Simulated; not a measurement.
# LaTa3O: a trial structure relaxed, part 2 of 3

Aim: relax a trial structure of LaTa3O and see where it ends.

DFT PBE, scalar-relativistic, plane waves, PAW. The steps go on from the part before.

**4. Rough relaxation on the coarse mesh**

Contents of input.yaml:

```yaml
crystal:
  lattice:
    - [4.72206325, 0.0, 0.0]
    - [-2.36103163, 4.08942673, 0.0]
    - [0.0, 0.0, 5.74525572]
  atoms:
    - { symbol: La, position: [0.0, 0.0, 0.5] }
    - { symbol: Ta, position: [0.5, 0.0, 0.0] }
    - { symbol: Ta, position: [0.0, 0.5, 0.0] }
    - { symbol: Ta, position: [0.5, 0.5, 0.0] }
    - { symbol: O, position: [0.0, 0.0, 0.0] }
basis:
  ecutwfc: 420
kpoints:
  mp_grid: { grid: [6, 6, 4] }
hamiltonian:
  xc: pbe
scf:
  occupations: { method: gaussian, width: 0.1 }
  lower_state_search: "off"
output:
  forces: true
  stress: true
  eigenvalues: true
relax:
  adjacent_minimum: "off"
  f_tol: 0.04
  max_steps: 70
  cell: { stress_tol: 0.4 }
```

Command:

```console
dft run input.yaml --threads 1 --pin off --max-ram 2560MiB --backend cpu --events-out ev --progress --plain --runs-dir out
```

What it wrote:

```text
Warning: RAYON_NUM_THREADS=1 ignored (pool sized by the plan → 1); use --threads N
Engine: dft, aarch64-unknown-linux-gnu
Pseudopotentials: kind: paw
Pseudopotential: La, paw, valence charge 11, recommended cutoff 420 eV (normal), La.paw
Pseudopotential: Ta, paw, valence charge 13, recommended cutoff 420 eV (normal), Ta.paw
Pseudopotential: O, paw, valence charge 6, recommended cutoff 420 eV (normal), O.paw
Functional definition: PBE
  parameter kappa = 0.804
  parameter beta = 0.06672455060314922
  exchange = pbe_x(kappa = kappa, mu = beta*pi^2/3)
  correlation = pbe_c(beta = beta)
Crystal: 5 atoms, lattice volume = 110.944 Å³
Basis set: ecut = 420 eV, 2173 PW (Γ), exchange–correlation on 64×64×80 points (8 copies of the dense FFT grid, shifted against one another)
Bands: 34, of which v1, the nominal top of the filled ones, is band 28 counted from 1 (27 counted from 0)
Symmetry: 24 space group operations
Space group: P6/mmm (ITA 191), of the structure as read, at distance tolerance 4.8e-5 Å
k-points: 21 of 144
Non-local potential: La, projectors of the file, l = 0: 3, l = 1: 2, l = 2: 2, l = 3: 3
Non-local potential: Ta, projectors of the file, l = 0: 3, l = 1: 2, l = 2: 2, l = 3: 1
Non-local potential: O, projectors of the file, l = 0: 2, l = 1: 2, l = 2: 1
PAW form: soft (Blöchl's): semilocal exchange-correlation on the pseudo side does not see the compensation charge
PAW one-centre angular grid: La, 590 points (default); XC on 64 Gauss nodes
PAW one-centre angular grid: Ta, 590 points (default); XC on 64 Gauss nodes
PAW one-centre angular grid: O, 110 points (default); XC on 64 Gauss nodes
Initial density: superposition of atomic densities (neutral atoms: chi_scale 0, normalization atom), corrected by the library's trained network
Initial wavefunctions: pseudopotential atomic-orbital guess
Functional: x = pbe(κ = 0.804, μ = 0.2195149727645171), c = pbe(β = 0.06672455060314922)
SCF iter   1: F=—  HF=-36606.929247 eV  |F-HF|=—  |Δ(HF+E_count)|=         —  Δρ=1.15e-2  dr2=2.10e-1  ethr=1.77e-3  ⟨swp⟩=5.6  Hψ=2779  notcnv=0
preconditioner: auto → Kerker (q_TF=auto, 2.434 Å⁻¹)  [metal: Δε(μ)=0.018 eV  Ē_g=7.402 eV  σ=0.100 eV  W_gap=0.10  n_scr=22 (ndim 8)  ℏωp=18.7 eV  f_vac=0.000  D(μ)=4.29/eV (n_scr^D=22)]
SCF iter   2: F=—  HF=-36606.901796 eV  |F-HF|=—  |Δ(HF+E_count)|=   2.75e-2  Δρ=5.08e-3  dr2=4.98e-2  ethr=3.75e-4  ⟨swp⟩=2.4  Hψ=1203  notcnv=0
SCF iter   3: F=—  HF=-36606.896284 eV  |F-HF|=—  |Δ(HF+E_count)|=   5.51e-3  Δρ=2.82e-3  dr2=1.47e-2  ethr=8.89e-5  ⟨swp⟩=2.0  Hψ=947  notcnv=0
SCF iter   4: F=—  HF=-36606.893615 eV  |F-HF|=—  |Δ(HF+E_count)|=   2.67e-3  Δρ=6.74e-4  dr2=6.89e-4  ethr=2.63e-5  ⟨swp⟩=2.0  Hψ=1017  notcnv=0
SCF iter   5: F=—  HF=-36606.893659 eV  |F-HF|=—  |Δ(HF+E_count)|=   4.40e-5  Δρ=2.65e-4  dr2=7.01e-5  ethr=1.23e-6  ⟨swp⟩=2.1  Hψ=1187  notcnv=0
SCF iter   6: F=—  HF=-36606.893730 eV  |F-HF|=—  |Δ(HF+E_count)|=   7.12e-5  Δρ=4.62e-5  dr2=2.43e-6  ethr=1.25e-7  ⟨swp⟩=2.0  Hψ=1143  notcnv=0  defer=22
SCF iter   7: F=—  HF=-36606.893731 eV  |F-HF|=—  |Δ(HF+E_count)|=   1.57e-6  Δρ=1.50e-5  dr2=3.34e-7  ethr=4.34e-9  ⟨swp⟩=2.0  Hψ=1047  notcnv=0  defer=22
SCF iter   8: F=-36606.893732 eV  HF=-36606.893732 eV  |F-HF|=1.85e-8  |Δ(HF+E_count)|=   1.66e-7  Δρ=4.39e-6  dr2=5.07e-8  ethr=1.79e-10  ⟨swp⟩=10.3  Hψ=3859  notcnv=0
SCF 1 converged in 8 iterations: F = -36606.893732 eV  dr2 = 5.07e-8
relax step   1: F+E_penalty+E_count = -36606.89373160 eV  Δ(F+E_penalty+E_count) = +0.000e0 eV  max|allowed force component| = 2.288e-30 eV/Å  Δτ_max = 0.0000 Å  P = +19.825 GPa  Ω = 110.944 Å³  (8 SCF iters, dr2 threshold 1.00e-7 eV, accepted)
Crystal: 5 atoms, lattice volume = 118.989 Å³
Basis set: ecut = 420 eV, 2317 PW (Γ), exchange–correlation on 64×64×80 points (8 copies of the dense FFT grid, shifted against one another)
Initial density: handed on by an earlier stage of this run
Initial wavefunctions: those handed on with the density
iter 1 solved again at ethr=1.45e-3 eV; its pass at ethr=3.10e-3 eV (dr2=8.12e-1 eV) is discarded
SCF iter   1: F=—  HF=-36608.684042 eV  |F-HF|=—  |Δ(HF+E_count)|=         —  Δρ=1.62e-2  dr2=8.14e-1  ethr=1.45e-3  ⟨swp⟩=1.0  Hψ=4867  notcnv=0
preconditioner: auto → Kerker (q_TF=auto, 2.406 Å⁻¹)  [metal: Δε(μ)=0.012 eV  Ē_g=7.036 eV  σ=0.100 eV  W_gap=0.07  n_scr=22 (ndim 8)  ℏωp=18.0 eV  f_vac=0.000  D(μ)=5.92/eV (n_scr^D=58)]
SCF iter   2: F=—  HF=-36608.551654 eV  |F-HF|=—  |Δ(HF+E_count)|=   1.32e-1  Δρ=8.96e-3  dr2=1.52e-1  ethr=1.45e-3  ⟨swp⟩=4.0  Hψ=1294  notcnv=0
SCF iter   3: F=—  HF=-36608.518730 eV  |F-HF|=—  |Δ(HF+E_count)|=   3.29e-2  Δρ=4.39e-3  dr2=5.43e-2  ethr=2.72e-4  ⟨swp⟩=2.2  Hψ=1357  notcnv=0  defer=7
SCF iter   4: F=—  HF=-36608.505228 eV  |F-HF|=—  |Δ(HF+E_count)|=   1.35e-2  Δρ=1.49e-3  dr2=3.40e-3  ethr=9.70e-5  ⟨swp⟩=2.5  Hψ=1131  notcnv=0  defer=7
SCF iter   5: F=—  HF=-36608.504657 eV  |F-HF|=—  |Δ(HF+E_count)|=   5.70e-4  Δρ=4.63e-4  dr2=5.06e-4  ethr=6.08e-6  ⟨swp⟩=2.0  Hψ=1213  notcnv=0  defer=18
SCF iter   6: F=—  HF=-36608.504628 eV  |F-HF|=—  |Δ(HF+E_count)|=   2.97e-5  Δρ=9.76e-5  dr2=2.08e-5  ethr=9.03e-7  ⟨swp⟩=2.0  Hψ=1087  notcnv=0  defer=18
SCF iter   7: F=—  HF=-36608.504625 eV  |F-HF|=—  |Δ(HF+E_count)|=   2.25e-6  Δρ=3.01e-5  dr2=1.64e-6  ethr=3.71e-8  ⟨swp⟩=2.0  Hψ=1162  notcnv=0  defer=21
SCF iter   8: F=-36608.504625 eV  HF=-36608.504625 eV  |F-HF|=4.92e-8  |Δ(HF+E_count)|=   2.27e-7  Δρ=7.81e-6  dr2=1.69e-7  ethr=8.93e-10  ⟨swp⟩=11.2  Hψ=4156  notcnv=0
the search or the solves at the SCF's close seem to have found levels that the self-consistency loop had missed (the run counts 1). By its estimate they hold under 1e-12 electrons; where the run keeps them, the occupations were computed again with them
SCF 2 converged in 8 iterations: F = -36608.504625 eV  dr2 = 1.69e-7
relax step   2: F+E_penalty+E_count = -36608.50462518 eV  Δ(F+E_penalty+E_count) = -1.611e0 eV  max|allowed force component| = 3.376e-29 eV/Å  Δτ_max = 0.0000 Å  P = +5.190 GPa  Ω = 118.989 Å³  energy of the carried Pulay correction = -6.001e-3 eV  (8 SCF iters, dr2 threshold 5.00e-7 eV, accepted)
Crystal: 5 atoms, lattice volume = 117.694 Å³
Basis set: ecut = 420 eV, 2291 PW (Γ), exchange–correlation on 64×64×80 points (8 copies of the dense FFT grid, shifted against one another)
iter 1 solved again at ethr=1.79e-4 eV; its pass at ethr=3.10e-3 eV (dr2=1.00e-1 eV) is discarded
SCF iter   1: F=—  HF=-36609.081835 eV  |F-HF|=—  |Δ(HF+E_count)|=         —  Δρ=5.85e-3  dr2=1.00e-1  ethr=1.79e-4  ⟨swp⟩=1.9  Hψ=5265  notcnv=0
preconditioner: auto → Kerker (q_TF=auto, 2.411 Å⁻¹)  [metal: Δε(μ)=0.037 eV  Ē_g=6.929 eV  σ=0.100 eV  W_gap=0.20  n_scr=22 (ndim 8)  ℏωp=18.1 eV  f_vac=0.000  D(μ)=4.76/eV (n_scr^D=28)]
SCF iter   2: F=—  HF=-36609.067153 eV  |F-HF|=—  |Δ(HF+E_count)|=   1.47e-2  Δρ=3.44e-3  dr2=2.24e-2  ethr=1.79e-4  ⟨swp⟩=2.9  Hψ=1154  notcnv=0  defer=1
SCF iter   3: F=—  HF=-36609.063007 eV  |F-HF|=—  |Δ(HF+E_count)|=   4.15e-3  Δρ=2.00e-3  dr2=8.67e-3  ethr=4.01e-5  ⟨swp⟩=2.0  Hψ=1244  notcnv=0  defer=1
SCF iter   4: F=—  HF=-36609.061390 eV  |F-HF|=—  |Δ(HF+E_count)|=   1.62e-3  Δρ=5.91e-4  dr2=7.67e-4  ethr=1.55e-5  ⟨swp⟩=2.0  Hψ=1057  notcnv=0  defer=1
SCF iter   5: F=—  HF=-36609.061264 eV  |F-HF|=—  |Δ(HF+E_count)|=   1.25e-4  Δρ=1.92e-4  dr2=1.22e-4  ethr=1.37e-6  ⟨swp⟩=2.0  Hψ=1206  notcnv=0  defer=1
SCF iter   6: F=—  HF=-36609.061218 eV  |F-HF|=—  |Δ(HF+E_count)|=   4.62e-5  Δρ=4.51e-5  dr2=5.78e-6  ethr=2.18e-7  ⟨swp⟩=2.1  Hψ=1017  notcnv=0  defer=1
SCF iter   7: F=—  HF=-36609.061218 eV  |F-HF|=—  |Δ(HF+E_count)|=   1.30e-7  Δρ=1.55e-5  dr2=5.33e-7  ethr=1.03e-8  ⟨swp⟩=2.0  Hψ=1153  notcnv=0  defer=1
SCF iter   8: F=-36609.061218 eV  HF=-36609.061218 eV  |F-HF|=4.48e-9  |Δ(HF+E_count)|=   1.40e-7  Δρ=3.89e-6  dr2=2.36e-8  ethr=8.93e-10  ⟨swp⟩=10.3  Hψ=4027  notcnv=0
SCF 3 converged in 8 iterations: F = -36609.061218 eV  dr2 = 2.36e-8
relax step   3: F+E_penalty+E_count = -36609.06121819 eV  Δ(F+E_penalty+E_count) = -5.566e-1 eV  max|allowed force component| = 3.513e-29 eV/Å  Δτ_max = 0.0000 Å  P = +2.556 GPa  Ω = 117.694 Å³  energy of the carried Pulay correction = -4.063e-3 eV  (8 SCF iters, dr2 threshold 5.00e-7 eV, accepted)
[... 13 lines left out ...]
relax step   4: F+E_penalty+E_count = -36609.33097874 eV  Δ(F+E_penalty+E_count) = -2.698e-1 eV  max|allowed force component| = 1.967e-29 eV/Å  Δτ_max = 0.0000 Å  P = +1.404 GPa  Ω = 115.600 Å³  energy of the carried Pulay correction = -1.470e-3 eV  (7 SCF iters, dr2 threshold 5.00e-7 eV, accepted)
[... 11 lines left out ...]
relax step   5: F+E_penalty+E_count = -36609.35035929 eV  Δ(F+E_penalty+E_count) = -1.938e-2 eV  max|allowed force component| = 2.861e-29 eV/Å  Δτ_max = 0.0000 Å  P = -1.210 GPa  Ω = 117.911 Å³  energy of the carried Pulay correction = -3.097e-3 eV  (6 SCF iters, dr2 threshold 5.00e-7 eV, accepted)
[... 11 lines left out ...]
relax step   6: F+E_penalty+E_count = -36609.35695837 eV  Δ(F+E_penalty+E_count) = -6.599e-3 eV  max|allowed force component| = 3.366e-30 eV/Å  Δτ_max = 0.0000 Å  P = +0.268 GPa  Ω = 115.958 Å³  energy of the carried Pulay correction = -1.418e-3 eV  (6 SCF iters, dr2 threshold 5.00e-7 eV, accepted)
[... 9 lines left out ...]
relax step   7: F+E_penalty+E_count = -36609.35733334 eV  Δ(F+E_penalty+E_count) = -3.750e-4 eV  max|allowed force component| = 3.124e-29 eV/Å  Δτ_max = 0.0000 Å  P = -0.009 GPa  Ω = 116.401 Å³  energy of the carried Pulay correction = -1.838e-3 eV  (4 SCF iters, dr2 threshold 5.00e-7 eV, accepted)
[... 11 lines left out ...]
relax step   8: F+E_penalty+E_count = -36609.39032815 eV  Δ(F+E_penalty+E_count) = -3.299e-2 eV  max|allowed force component| = 2.272e-29 eV/Å  Δτ_max = 0.0000 Å  P = +0.330 GPa  Ω = 116.401 Å³  stress off target by 5.18e-1 GPa  SCF on the basis re-selected at this cell (its energy is not comparable with the rows above)  (6 SCF iters)
[... 11 lines left out ...]
relax step   9: F+E_penalty+E_count = -36609.39100529 eV  Δ(F+E_penalty+E_count) = -6.771e-4 eV  max|allowed force component| = 5.312e-30 eV/Å  Δτ_max = 0.0000 Å  P = +0.026 GPa  Ω = 116.683 Å³  energy of the carried Pulay correction = -2.003e-4 eV  (5 SCF iters, dr2 threshold 5.00e-7 eV, accepted)
iter 1 solved again at ethr=3.95e-7 eV; its pass at ethr=3.10e-3 eV (dr2=2.21e-4 eV) is discarded
SCF iter   1: F=—  HF=-36609.391293 eV  |F-HF|=—  |Δ(HF+E_count)|=         —  Δρ=2.10e-5  dr2=2.87e-7  ethr=3.95e-7  ⟨swp⟩=3.9  Hψ=5179  notcnv=0
eigensolver tolerance schedule: the retry pair's looser diagonalisation over-reported the residual by 769.59 of it (diagonalisation noise at 0.11 of the residual, at the tolerance the schedule requests for it); recorded, not acted on — ethr = c·dr2/N_el stays at c = 1.0e-1
preconditioner: auto → Kerker (q_TF=auto, 2.414 Å⁻¹)  [metal: Δε(μ)=0.004 eV  Ē_g=6.747 eV  σ=0.100 eV  W_gap=0.02  n_scr=26 (ndim 8)  ℏωp=18.2 eV  f_vac=0.000  D(μ)=3.62/eV (n_scr^D=20)]
SCF iter   2: F=—  HF=-36609.391305 eV  |F-HF|=—  |Δ(HF+E_count)|=   1.18e-5  Δρ=1.19e-5  dr2=1.09e-7  ethr=5.13e-10  ⟨swp⟩=2.7  Hψ=1435  notcnv=0
SCF iter   3: F=—  HF=-36609.391305 eV  |F-HF|=—  |Δ(HF+E_count)|=   3.72e-8  Δρ=6.71e-6  dr2=6.70e-8  ethr=1.95e-10  ⟨swp⟩=2.0  Hψ=1022  notcnv=0
SCF iter   4: F=—  HF=-36609.391305 eV  |F-HF|=—  |Δ(HF+E_count)|=   8.91e-9  Δρ=1.66e-6  dr2=3.25e-9  ethr=1.20e-10  ⟨swp⟩=2.0  Hψ=965  notcnv=0
SCF iter   5: F=-36609.391305 eV  HF=-36609.391305 eV  |F-HF|=1.75e-10  |Δ(HF+E_count)|=  3.20e-10  Δρ=4.76e-7  dr2=3.45e-10  ethr=5.71e-12  ⟨swp⟩=8.6  Hψ=3067  notcnv=0
SCF 10 converged in 5 iterations: F = -36609.391305 eV  dr2 = 3.45e-10
relax step  10: F+E_penalty+E_count = -36609.39130521 eV  Δ(F+E_penalty+E_count) = -2.999e-4 eV  max|allowed force component| = 5.890e-30 eV/Å  Δτ_max = 0.0000 Å  P = +0.026 GPa  Ω = 116.683 Å³  stress off target by 4.06e-2 GPa  SCF on the basis re-selected at this cell (its energy is not comparable with the rows above)  (5 SCF iters)
basis re-selected at this cell: Δ(F+E_penalty+E_count) = -2.999e-4 eV, ΔP = +0.000 GPa vs the last step (what re-selecting the basis moved, of the pressure what is left beyond the Pulay correction that the steps carried, after the strain that the cell walked since its last selection, with what the two solves' SCF thresholds leave and, on support functions, any second-order correction that the steps lacked; it is no measure of the basis error at this ecutwfc). This SCF's stress stands 4.06e-2 GPa from its target on what of the cell is left free (relax.cell.stress_tol is 4.00e-1 GPa) and its largest allowed force component is 5.89e-30 eV/Å (relax.f_tol is 4.00e-2 eV/Å): within both
SCF converged after 5 iterations
Free energy (F): -36609.391305 eV
Harris-Foulkes:  -36609.391305 eV  (|F-HF|=1.75e-10)
Internal energy: -36609.373201 eV  (E = F + TS)
E sigma→0 (E₀):  -36609.382253 eV
Entropy (-TS):   -0.018104 eV (-3.621 meV/atom)
Fermi energy:    12.304632 eV
--- Per-component energies (eV) ---
  E_band       = -596.407867
  E_kinetic    = 1462.259624
  E_local      = -3931.255702  (includes V_loc(G=0)·N_el)
  E_nonlocal   = 193.763934
  E_hartree    = 1482.618755
  E_xc         = -864.042881
  E_vxc        = -848.050858  (∫ρ·V_xc dr)
  E_paw        = -30764.924529  (= ΣΔE_a)
  E_vpaw       = -438.364744  (= ΣTr[D̂ρ^β])
  E_aug_tail   = 0.002768  (compensation charges beyond the density's cutoff)
  E_ewald      = -4187.795168
  E_smearing   = -0.018104  (= −TS)
  E_closure    = 0.000000  (closes the sum)
  Σ components = -36609.391305   (vs F -36609.391305, Δ=0.00e0)
--- Forces (eV/Å), atoms counted from 1 ---
  atom   1  La     0.00000000    -0.00000000     0.00000000
  atom   2  Ta     0.00000000     0.00000000     0.00000000
  atom   3  Ta    -0.00000000     0.00000000     0.00000000
  atom   4  Ta    -0.00000000    -0.00000000     0.00000000
  atom   5  O      0.00000000     0.00000000     0.00000000
  max |Σ_I F_I| component: 5.26e-30 eV/Å
--- Stress (GPa, compression-positive) ---
        0.040618       0.000000       0.000000
       -0.000000       0.040618       0.000000
        0.000000       0.000000      -0.002394
  P = ⅓ Tr σ = 0.0263 GPa (0.263 kbar)
--- Band table (eV; the first three rows and the last of 21) ---
  k-point 0: bands = ["-55.5212", "-55.2899", "-55.2899", "-23.2962", "-22.6311", "-22.6311", "-22.0838", "-21.7634", "-21.7634", "-21.4871", "-20.9997", "-20.9997", "-20.1405", "-7.1810", "-4.0767", "-3.8683", "-3.8683", "6.3524", "7.1886", "7.1886", "8.5936", "9.1812", "9.1812", "9.2117", "9.6333", "10.3679", "10.3679", "11.4793", "12.3067", "12.3067", "14.0791", "14.1753", "14.4827", "14.4827"]
  k-point 1: bands = ["-55.5212", "-55.2898", "-55.2898", "-23.2962", "-22.6310", "-22.6310", "-22.0867", "-21.7638", "-21.7638", "-21.4870", "-20.9997", "-20.9997", "-20.1314", "-7.5271", "-3.8695", "-3.8695", "-3.4382", "6.4717", "7.0501", "7.0501", "7.6508", "9.2333", "9.2333", "9.4921", "9.5943", "10.7771", "10.7771", "11.4317", "12.6901", "12.6901", "13.0594", "14.3881", "14.4108", "14.4108"]
  k-point 2: bands = ["-55.5212", "-55.2899", "-55.2899", "-23.2961", "-22.6309", "-22.6309", "-22.0896", "-21.7643", "-21.7643", "-21.4870", "-20.9996", "-20.9996", "-20.1223", "-7.7984", "-3.8707", "-3.8707", "-2.8353", "6.6127", "6.7854", "6.9303", "6.9303", "9.2837", "9.2837", "9.3646", "10.6125", "10.6605", "11.2307", "11.2307", "12.1207", "13.6860", "13.6860", "13.8063", "13.8063", "14.4746"]
  k-point 20: bands = ["-55.4065", "-55.4065", "-55.2896", "-22.4877", "-22.4877", "-22.4136", "-21.9271", "-21.9271", "-21.8003", "-21.8003", "-21.7670", "-21.2792", "-20.1255", "-7.6332", "-3.8879", "-3.8879", "-2.8183", "5.6898", "5.6898", "6.5413", "10.1972", "10.1972", "10.5372", "10.5372", "10.9304", "11.5675", "12.2063", "12.2063", "12.9162", "12.9162", "13.5406", "13.9591", "13.9591", "14.3850"]
--- Relaxed structure (8 steps of the walk, 8 accepted, 2 SCFs on fresh bases) ---
  F+E_penalty+E_count = -36609.39130521 eV   max|allowed force component| = 5.890e-30 eV/Å   (the final SCF, on the basis selected at the relaxed cell)
  cell:  # Å, volume = 116.6825 Å³
    - [5.21003155701482, 3.1850621393322173e-9, 0.0]
    - [-2.605015781265755, 4.512019681300895, 0.0]
    - [0.0, 0.0, 4.963574168070748]
  atoms:
    - { symbol: La, position: [2.2169168102355193e-35, 1.6765454990823157e-35, 0.49999999999999994] }
    - { symbol: Ta, position: [0.5, 5.169878828456423e-26, 0.0] }
    - { symbol: Ta, position: [0.0, 0.5, 0.0] }
    - { symbol: Ta, position: [0.5, 0.5, 0.0] }
    - { symbol: O, position: [2.760175408382054e-35, 3.166671894665475e-35, 0.0] }
```

Run time: 68 s. Hardware: 1 thread of Arm Neoverse V2, shared host; peak memory 0.41 GiB.

The steps of the relaxation:

| step | energy from step 1 (eV/cell) | largest force component (eV/Å) | pressure (GPa) | volume (Å³) |
| --- | --- | --- | --- | --- |
| 1 | 0.0000 | 0.0000 | 19.82 | 110.94 |
| 2 | -1.6109 | 0.0000 | 5.19 | 118.99 |
| 3 | -2.1675 | 0.0000 | 2.56 | 117.69 |
| 4 | -2.4372 | 0.0000 | 1.40 | 115.60 |
| 5 | -2.4566 | 0.0000 | -1.21 | 117.91 |
| 6 | -2.4632 | 0.0000 | 0.27 | 115.96 |
| 7 | -2.4636 | 0.0000 | -0.01 | 116.40 |
| 8 | -2.4966 | 0.0000 | 0.33 | 116.40 |
| 9 | -2.4973 | 0.0000 | 0.03 | 116.68 |
| 10 | -2.4976 | 0.0000 | 0.03 | 116.68 |

Step 1 is the start. Steps 8, 10 each repeat the geometry before them on a plane-wave basis chosen anew, so the energy can jump there without any move.

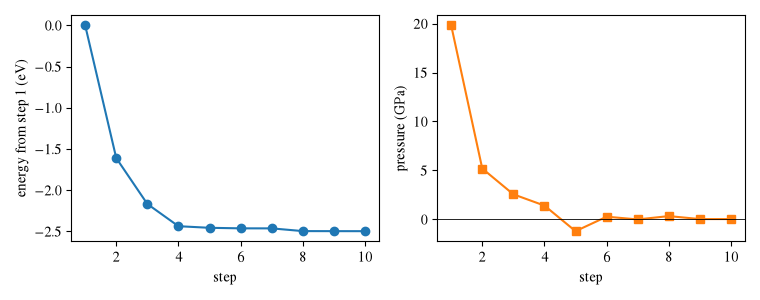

Energy and pressure along the relaxation.

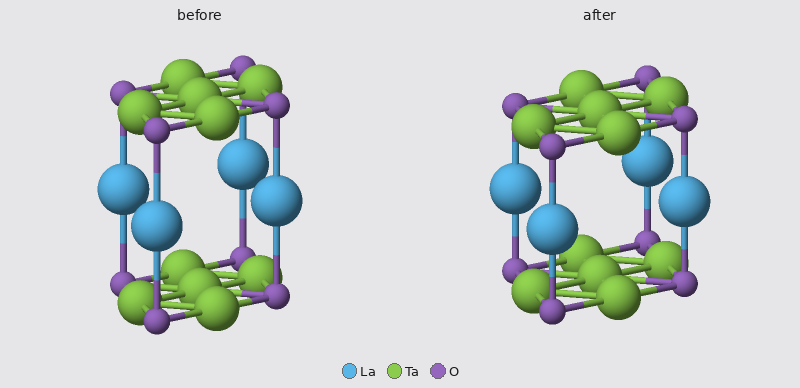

The structure before (left) and after (right) the relaxation, drawn at the same scale.

|  | before | after | change |
| --- | --- | --- | --- |
| a (Å) | 4.722 | 5.210 | +10.3 % |
| b (Å) | 4.722 | 5.210 | +10.3 % |
| c (Å) | 5.745 | 4.964 | -13.6 % |
| volume (Å³/atom) | 22.19 | 23.34 | +5.2 % |
| shortest distance (Å) | 2.361 | 2.482 | +5.1 % |
| space group (0.01 Å) | P6/mmm | P6/mmm | same |

The run keeps the 24 symmetry operations of the start, so it could not have lowered the symmetry.

(Continued in part 3 of 3.)
